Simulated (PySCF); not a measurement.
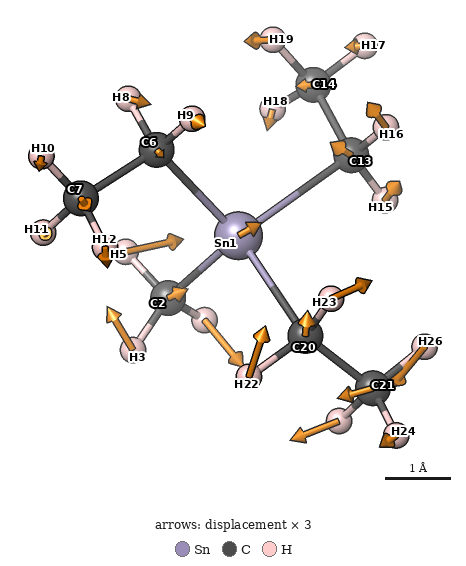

This is a relaxation of C$_{7}$H$_{18}$Sn. The starting structure is drawn; orange arrows show the displacements, 3 times their true length. The two geometries are superimposed by the best rigid fit.

The picture is a ball-and-stick view, seen at a tilt.

The start comes from GFN2-xTB. Its atoms were then displaced at random by about 0.03 Å.

Computed with PySCF, PBE0-D3(BJ)/def2-SVP geometry optimisation, gas phase. 

> Atoms of which element are displaced furthest, and by how much?

Hydrogen: up to 0.37 Å, against 0.21 Å for carbon.

> What did the optimiser do to the structure, and how much energy did it gain?

Over 14 geometry steps the energy falls by 1.406 eV. An H atom moves most after the best rigid fit: 0.37 Å. By element the largest moves are H 0.37 Å, C 0.21 Å, Sn 0.15 Å. Some distances before and after: C–Sn 2.400 → 2.170 Å, C–H 0.985 → 1.100 Å, C–H 1.182 → 1.102 Å, C–H 1.023 → 1.102 Å. Among the angles between lasting bonds that change: H–C–H 114.6° → 106.3°, C–C–H 104.3° → 111.8°, C–Sn–C 115.5° → 110.0°.

Cost: the PBE0-D3(BJ)/def2-SVP geometry optimisation behind this (26 atoms in its input) took 18 min (wall time) on one thread of Intel Xeon at 2.5 GHz, with a peak memory of 1 GiB. The host was shared, so the time is rough.
